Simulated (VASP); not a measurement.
**Geometry relaxation, with input and output: Sb$_{2}$Si$_{2}$Te (part 1 of 5)**

- system: Sb$_{2}$Si$_{2}$Te (10 atoms in the cell)
- method: Kohn-Sham DFT of a periodic cell, PBE, VASP PAW PBE potentials, recommended, no spin polarisation (VASP 6.6.1)

The structure was built on a prototype by a generator; it need not be a known phase. The run did not end well.

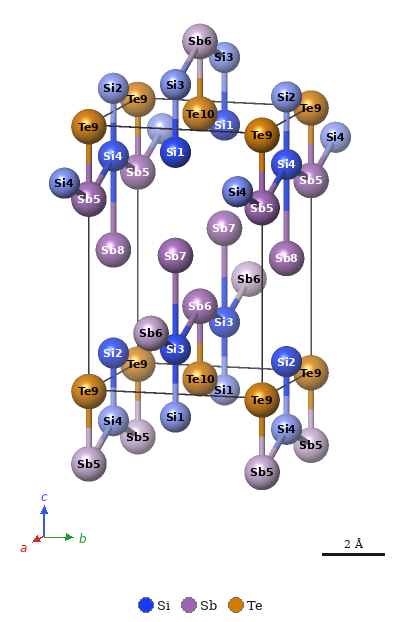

*The structure as given in the input (ball-and-stick view of the cell of the calculation, seen slightly off an axis; neighbours outside the cell are drawn fainter; atoms are numbered from 1 in the order of the input).*

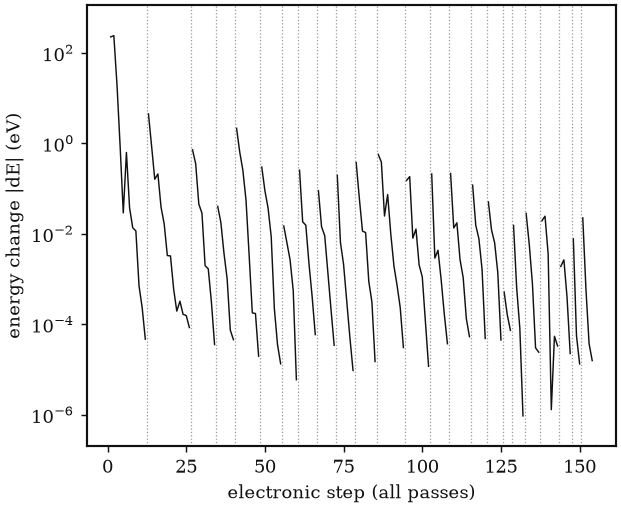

*Convergence of the self-consistent field: energy change |dE| against the electronic step. Each stretch between dotted lines is the SCF of one geometry step of a relaxation.*

The 24 ionic steps take 3 to 14 electronic steps each. The density is held fixed in the first few steps, and dE rises again when its update begins.

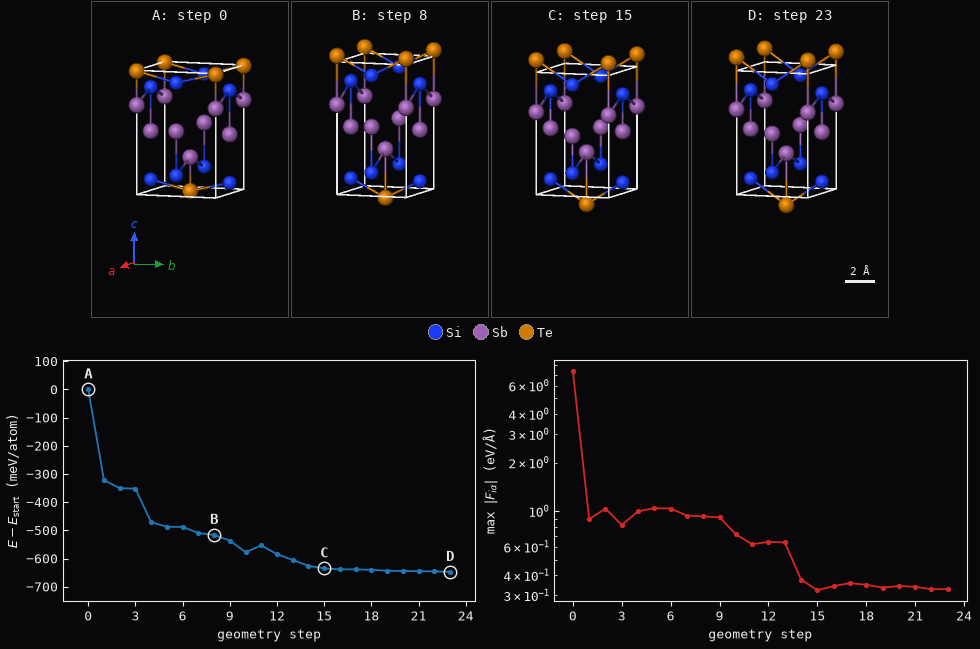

*Frames of the relaxation (ball-and-stick view of the cell of the calculation, seen slightly off an axis) above the curves, on which the letters mark them (steps are counted from 0).*

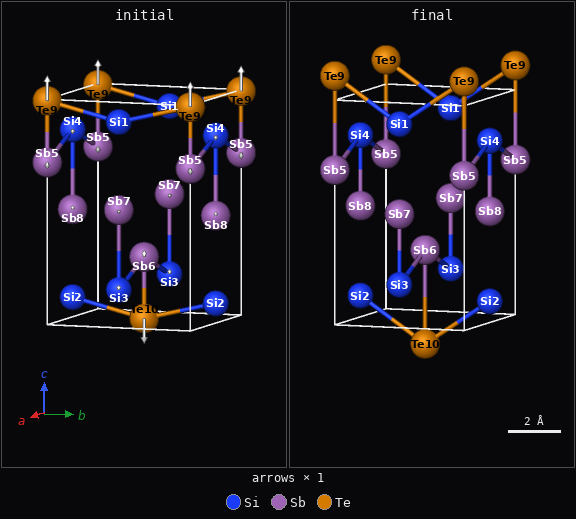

*Before (left) and after (right) the relaxation, at one scale (ball-and-stick view of the cell of the calculation, seen slightly off an axis). The white arrows give the displacements (without the part carried along by the change of the cell), at true length.*

The relaxation stopped without meeting its thresholds, so the last structure isn't shown to be converged. Over 23 geometry steps the energy falls by 648 meV per atom. The largest force component goes from 7.4 to 0.33 eV/Å. The largest moves relative to the cell, 1.00 Å, are those of Te9 and Te10. By element the largest moves are Te 1.00 Å, Sb 0.27 Å, Si 0.20 Å. Cell: a 5.600 → 5.649 Å (+0.9 %), b 5.902 → 5.335 Å (−9.6 %), c 8.770 → 8.743 Å (−0.3 %). Volume −9.1 %. Distances before and after: Sb5–Te9 2.399 → 3.660 Å, Si3–Te9 3.326 → 2.765 Å, Si3–Sb7 3.110 → 2.745 Å, Si1–Si3 2.241 → 2.497 Å. Bonds break: Sb5–Te9 (2.40 → 3.66 Å), Sb6–Te10 (2.40 → 3.66 Å). Among the angles that change: Te9–Si1–Te9 153.1° → 112.9°, Si1–Te9–Si1 153.1° → 112.9°, Si2–Te9–Si2 147.3° → 175.2°. The space group stays Pmmn (No. 59). (Atoms are counted from 1 in the order of the input.)

The input that produced these results follows, with the program's output.

INCAR:
```
PREC = Normal ; ENCUT = 520
EDIFF = 1E-4 ; ISMEAR = 0
SIGMA = 0.15 ; LREAL = Auto
LASPH = T ; NELM = 60
ALGO = Fast ; ISIF = 3
LWAVE = F ; LCHARG = F
GGA = PE ; IBRION = 2
NSW = 24 ; EDIFFG = -0.08
KPAR = 2
```

KPOINTS:
```
Automatic mesh
0
Gamma
  3 3 2
```

POSCAR:
```
Si2Sb2Te
1.0
    5.6004108800      0.0000000000      0.0000000000
    0.0000000000      5.9016223100      0.0000000000
    0.0000000000      0.0000000000      8.7697921600
Si Sb Te
4 4 2
Direct
    0.0000000000      0.5000000000      0.9129217700
    0.5000000000      0.0000000000      0.0870782300
    0.0000000000      0.5000000000      0.1684136600
    0.5000000000      0.0000000000      0.8315863400
    0.0000000000      0.0000000000      0.7199373600
    0.5000000000      0.5000000000      0.2800626400
    0.0000000000      0.5000000000      0.5230726900
    0.5000000000      0.0000000000      0.4769273100
    0.0000000000      0.0000000000      0.9935375600
    0.5000000000      0.5000000000      0.0064624400
```

Command:
```bash
cat potpaw_PBE.64/Si/POTCAR potpaw_PBE.64/Sb/POTCAR potpaw_PBE.64/Te/POTCAR > POTCAR
mpirun -np 2 vasp_std > vasp.out
```

OSZICAR:
```
N       E                     dE             d eps       ncg     rms          rms(c)
DAV:   1     0.224600880560E+03    0.22460E+03   -0.16811E+04   480   0.128E+03
DAV:   2    -0.144413896981E+02   -0.23904E+03   -0.23191E+03   584   0.194E+02
DAV:   3    -0.342242402135E+02   -0.19783E+02   -0.18680E+02   610   0.554E+01
DAV:   4    -0.350747910907E+02   -0.85055E+00   -0.80562E+00   656   0.115E+01
DAV:   5    -0.351035922134E+02   -0.28801E-01   -0.28652E-01   670   0.198E+00    0.158E+01
RMM:   6    -0.344781813522E+02    0.62541E+00   -0.13648E+00   483   0.315E+00    0.964E+00
RMM:   7    -0.344409506523E+02    0.37231E-01   -0.10027E+00   488   0.294E+00    0.270E+00
RMM:   8    -0.344274296383E+02    0.13521E-01   -0.17487E-01   504   0.159E+00    0.784E-01
RMM:   9    -0.344159588096E+02    0.11471E-01   -0.55963E-02   482   0.924E-01    0.250E-01
RMM:  10    -0.344166627638E+02   -0.70395E-03   -0.93137E-03   538   0.386E-01    0.104E-01
RMM:  11    -0.344168946956E+02   -0.23193E-03   -0.22174E-03   506   0.176E-01    0.451E-02
RMM:  12    -0.344169412619E+02   -0.46566E-04   -0.42383E-04   343   0.773E-02
   1 F= -.34416941E+02 E0= -.34374597E+02  d E =-.344169E+02
       N       E                     dE             d eps       ncg     rms          rms(c)
DAV:   1    -0.388735572932E+02   -0.44567E+01   -0.30923E+02   508   0.695E+01    0.332E+01
RMM:   2    -0.380175396964E+02    0.85602E+00   -0.37766E+01   489   0.222E+01    0.891E+00
RMM:   3    -0.378575854680E+02    0.15995E+00   -0.69115E+00   528   0.948E+00    0.120E+01
RMM:   4    -0.376483129626E+02    0.20927E+00   -0.14244E+00   525   0.479E+00    0.620E+00
RMM:   5    -0.376098025165E+02    0.38510E-01   -0.56487E-01   524   0.291E+00    0.741E-01
RMM:   6    -0.376262190123E+02   -0.16416E-01   -0.20044E-01   620   0.157E+00    0.759E-01
RMM:   7    -0.376295029876E+02   -0.32840E-02   -0.34721E-02   623   0.531E-01    0.733E-01
RMM:   8    -0.376327205228E+02   -0.32175E-02   -0.17478E-02   497   0.333E-01    0.447E-01
RMM:   9    -0.376321223118E+02    0.59821E-03   -0.93977E-03   510   0.180E-01    0.279E-01
RMM:  10    -0.376323162165E+02   -0.19390E-03   -0.43693E-03   475   0.104E-01    0.126E-01
RMM:  11    -0.376326370212E+02   -0.32080E-03   -0.30990E-03   317   0.539E-02    0.744E-02
RMM:  12    -0.376328014600E+02   -0.16444E-03   -0.16046E-03   290   0.372E-02    0.240E-02
RMM:  13    -0.376329563980E+02   -0.15494E-03   -0.15155E-03   276   0.254E-02    0.641E-03
RMM:  14    -0.376330404903E+02   -0.84092E-04   -0.84814E-04   182   0.171E-02
   2 F= -.37633040E+02 E0= -.37589944E+02  d E =-.321610E+01
       N       E                     dE             d eps       ncg     rms          rms(c)
DAV:   1    -0.383468248180E+02   -0.71387E+00   -0.69907E+01   510   0.329E+01    0.528E+00
RMM:   2    -0.379933856694E+02    0.35344E+00   -0.44952E+00   488   0.823E+00    0.188E+00
RMM:   3    -0.379481328613E+02    0.45253E-01   -0.85256E-01   515   0.353E+00    0.103E+00
RMM:   4    -0.379197377754E+02    0.28395E-01   -0.17646E-01   516   0.175E+00    0.574E-01
RMM:   5    -0.379177750100E+02    0.19628E-02   -0.55706E-02   534   0.974E-01    0.305E-01
RMM:   6    -0.379194447802E+02   -0.16698E-02   -0.14937E-02   610   0.492E-01    0.162E-01
RMM:   7    -0.379197539335E+02   -0.30915E-03   -0.22623E-03   491   0.172E-01    0.319E-02
RMM:   8    -0.379197893609E+02   -0.35427E-04   -0.53825E-04   339   0.740E-02
   3 F= -.37919789E+02 E0= -.37867396E+02  d E =-.350285E+01
       N       E                     dE             d eps       ncg     rms          rms(c)
DAV:   1    -0.379597886405E+02   -0.40035E-01   -0.28458E+00   552   0.680E+00    0.102E+00
RMM:   2    -0.379419677116E+02    0.17821E-01   -0.20331E-01   484   0.175E+00    0.431E-01
RMM:   3    -0.379383034569E+02    0.36643E-02   -0.44175E-02   517   0.783E-01    0.266E-01
RMM:   4    -0.379373021771E+02    0.10013E-02   -0.93153E-03   536   0.389E-01    0.137E-01
RMM:   5    -0.379372282281E+02    0.73949E-04   -0.21358E-03   533   0.192E-01    0.632E-02
RMM:   6    -0.379372734858E+02   -0.45258E-04   -0.42187E-04   341   0.907E-02
   4 F= -.37937273E+02 E0= -.37891849E+02  d E =-.352033E+01
       N       E                     dE             d eps       ncg     rms          rms(c)
DAV:   1    -0.400771182680E+02   -0.21399E+01   -0.47386E+01   504   0.270E+01    0.846E+00
RMM:   2    -0.394375213925E+02    0.63960E+00   -0.21766E+00   480   0.621E+00    0.280E+00
RMM:   3    -0.391860809004E+02    0.25144E+00   -0.63310E-01   485   0.315E+00    0.107E+00
RMM:   4    -0.391315147623E+02    0.54566E-01   -0.19726E-01   494   0.169E+00    0.709E-01
RMM:   5    -0.391282872885E+02    0.32275E-02   -0.35836E-02   512   0.819E-01    0.350E-01
RMM:   6    -0.391284645830E+02   -0.17729E-03   -0.96542E-03   519   0.439E-01    0.117E-01
RMM:   7    -0.391286361911E+02   -0.17161E-03   -0.28692E-03   552   0.222E-01    0.852E-02
RMM:   8    -0.391286557115E+02   -0.19520E-04   -0.32746E-04   329   0.889E-02
   5 F= -.39128656E+02 E0= -.39087001E+02  d E =-.119138E+01
       N       E                     dE             d eps       ncg     rms          rms(c)
DAV:   1    -0.394252470436E+02   -0.29661E+00   -0.69866E+00   528   0.104E+01    0.358E+00
RMM:   2    -0.393362691662E+02    0.88978E-01   -0.34997E-01   480   0.249E+00    0.114E+00
RMM:   3    -0.392991701430E+02    0.37099E-01   -0.89313E-02   486   0.122E+00    0.431E-01
RMM:   4    -0.392905396761E+02    0.86305E-02   -0.29108E-02   491   0.666E-01    0.252E-01
RMM:   5    -0.392903170989E+02    0.22258E-03   -0.54045E-03   518   0.316E-01    0.163E-01
RMM:   6    -0.392903525034E+02   -0.35405E-04   -0.13389E-03   493   0.161E-01    0.518E-02
RMM:   7    -0.392903392417E+02    0.13262E-04   -0.35320E-04   322   0.831E-02
   6 F= -.39290339E+02 E0= -.39245965E+02  d E =-.135307E+01
       N       E                     dE             d eps       ncg     rms          rms(c)
DAV:   1    -0.393051319448E+02   -0.14779E-01   -0.48486E-01   552   0.276E+00    0.928E-01
RMM:   2    -0.392988714835E+02    0.62605E-02   -0.25777E-02   480   0.673E-01    0.304E-01
RMM:   3    -0.392962488197E+02    0.26227E-02   -0.63952E-03   485   0.329E-01    0.113E-01
RMM:   4    -0.392956989327E+02    0.54989E-03   -0.21061E-03   492   0.178E-01    0.663E-02
RMM:   5    -0.392956930479E+02    0.58849E-05   -0.34414E-04   320   0.828E-02
   7 F= -.39295693E+02 E0= -.39250706E+02  d E =-.135842E+01
       N       E                     dE             d eps       ncg     rms          rms(c)
DAV:   1    -0.395488248796E+02   -0.25313E+00   -0.92885E+00   516   0.123E+01    0.152E+00
RMM:   2    -0.395305508303E+02    0.18274E-01   -0.50798E-01   480   0.301E+00    0.762E-01
RMM:   3    -0.395151714058E+02    0.15379E-01   -0.10022E-01   499   0.131E+00    0.352E-01
RMM:   4    -0.395129837511E+02    0.21877E-02   -0.25957E-02   506   0.658E-01    0.208E-01
RMM:   5    -0.395133973148E+02   -0.41356E-03   -0.50713E-03   554   0.312E-01    0.135E-01
RMM:   6    -0.395134560360E+02   -0.58721E-04   -0.79403E-04   432   0.141E-01
   8 F= -.39513456E+02 E0= -.39474952E+02  d E =-.217763E+00
       N       E                     dE             d eps       ncg     rms          rms(c)
DAV:   1    -0.396029458589E+02   -0.89549E-01   -0.45979E+00   540   0.875E+00    0.114E+00
RMM:   2    -0.395887378717E+02    0.14208E-01   -0.25381E-01   480   0.212E+00    0.561E-01
RMM:   3    -0.395796589525E+02    0.90789E-02   -0.50111E-02   494   0.929E-01    0.267E-01
RMM:   4    -0.395782703972E+02    0.13886E-02   -0.15008E-02   508   0.486E-01    0.147E-01
RMM:   5    -0.395784834185E+02   -0.21302E-03   -0.26050E-03   532   0.226E-01    0.804E-02
RMM:   6    -0.395785175701E+02   -0.34152E-04   -0.43300E-04   353   0.102E-01
   9 F= -.39578518E+02 E0= -.39540932E+02  d E =-.282825E+00
       N       E                     dE             d eps       ncg     rms          rms(c)
DAV:   1    -0.397740405784E+02   -0.19556E+00   -0.40927E+00   480   0.813E+00    0.102E+00
RMM:   2    -0.397804423114E+02   -0.64017E-02   -0.23224E-01   481   0.196E+00    0.477E-01
RMM:   3    -0.397783621512E+02    0.20802E-02   -0.45512E-02   501   0.859E-01    0.222E-01
RMM:   4    -0.397780397381E+02    0.32241E-03   -0.10082E-02   515   0.414E-01    0.140E-01
RMM:   5    -0.397780907703E+02   -0.51032E-04   -0.15964E-03   508   0.186E-01    0.770E-02
RMM:   6    -0.397781002034E+02   -0.94332E-05   -0.30095E-04   316   0.869E-02
  10 F= -.39778100E+02 E0= -.39747707E+02  d E =-.199583E+00
       N       E                     dE             d eps       ncg     rms          rms(c)
DAV:   1    -0.401538499022E+02   -0.37576E+00   -0.36449E+01   480   0.237E+01    0.277E+00
RMM:   2    -0.402148410519E+02   -0.60991E-01   -0.21400E+00   480   0.587E+00    0.157E+00
RMM:   3    -0.402034214179E+02    0.11420E-01   -0.39883E-01   505   0.253E+00    0.106E+00
RMM:   4    -0.401928529242E+02    0.10568E-01   -0.86837E-02   506   0.126E+00    0.543E-01
RMM:   5    -0.401937419287E+02   -0.88900E-03   -0.18427E-02   536   0.608E-01    0.272E-01
RMM:   6    -0.401940488321E+02   -0.30690E-03   -0.36131E-03   553   0.269E-01    0.729E-02
RMM:   7    -0.401940637411E+02   -0.14909E-04   -0.42045E-04   361   0.980E-02
  11 F= -.40194064E+02 E0= -.40173853E+02  d E =-.615546E+00
       N       E                     dE             d eps       ncg     rms          rms(c)
DAV:   1    -0.396245051904E+02    0.56954E+00   -0.13961E+02   492   0.448E+01    0.121E+01
RMM:   2    -0.400076838892E+02   -0.38318E+00   -0.98536E+00   481   0.122E+01    0.364E+00
RMM:   3    -0.400322517940E+02   -0.24568E-01   -0.18244E+00   513   0.524E+00    0.541E+00
RMM:   4    -0.399589800163E+02    0.73272E-01   -0.35093E-01   497   0.259E+00    0.159E+00
RMM:   5    -0.399492054274E+02    0.97746E-02   -0.12190E-01   501   0.150E+00    0.947E-01
RMM:   6    -0.399511388689E+02   -0.19334E-02   -0.40908E-02   544   0.801E-01    0.286E-01
RMM:   7    -0.399518546280E+02   -0.71576E-03   -0.74815E-03   582   0.335E-01    0.252E-01
RMM:   8    -0.399516236511E+02    0.23098E-03   -0.14247E-03   470   0.149E-01    0.103E-01
RMM:   9    -0.399516540436E+02   -0.30393E-04   -0.48779E-04   394   0.903E-02
  12 F= -.39951654E+02 E0= -.39924456E+02  d E =-.373136E+00
       N       E                     dE             d eps       ncg     rms          rms(c)
DAV:   1    -0.401015561353E+02   -0.14993E+00   -0.73770E+01   486   0.348E+01    0.724E+00
RMM:   2    -0.402842731490E+02   -0.18272E+00   -0.49489E+00   480   0.873E+00    0.190E+00
RMM:   3    -0.402763036844E+02    0.79695E-02   -0.85690E-01   503   0.371E+00    0.120E+00
RMM:   4    -0.402636594445E+02    0.12644E-01   -0.15863E-01   520   0.169E+00    0.757E-01
RMM:   5    -0.402616272516E+02    0.20322E-02   -0.35269E-02   500   0.862E-01    0.121E-01
RMM:   6    -0.402627407127E+02   -0.11135E-02   -0.11899E-02   570   0.453E-01    0.160E-01
RMM:   7    -0.402628537406E+02   -0.11303E-03   -0.11496E-03   453   0.162E-01    0.150E-01
RMM:   8    -0.402628654072E+02   -0.11667E-04   -0.13953E-04   296   0.600E-02
  13 F= -.40262865E+02 E0= -.40240539E+02  d E =-.684348E+00
       N       E                     dE             d eps       ncg     rms          rms(c)
DAV:   1    -0.404714714927E+02   -0.20862E+00   -0.63745E+00   480   0.101E+01    0.107E+00
RMM:   2    -0.404743535695E+02   -0.28821E-02   -0.35898E-01   480   0.245E+00    0.577E-01
RMM:   3    -0.404700637080E+02    0.42899E-02   -0.72863E-02   498   0.107E+00    0.235E-01
RMM:   4    -0.404691011039E+02    0.96260E-03   -0.14412E-02   505   0.501E-01    0.158E-01
RMM:   5    -0.404689355461E+02    0.16556E-03   -0.27618E-03   514   0.237E-01    0.698E-02
RMM:   6    -0.404689723357E+02   -0.36790E-04   -0.63147E-04   394   0.115E-01
  14 F= -.40468972E+02 E0= -.40444013E+02  d E =-.206107E+00
       N       E                     dE             d eps       ncg     rms          rms(c)
DAV:   1    -0.406828279369E+02   -0.21389E+00   -0.28134E+01   492   0.213E+01    0.262E+00
RMM:   2    -0.406962148541E+02   -0.13387E-01   -0.16378E+00   481   0.527E+00    0.124E+00
```

Cost: the PBE cell relaxation behind this (10 atoms in its input) lasted 2.6 min of wall time on 2 MPI ranks of Intel Xeon 6975P-C (Granite Rapids). The host was shared with other jobs, which can slow a run.
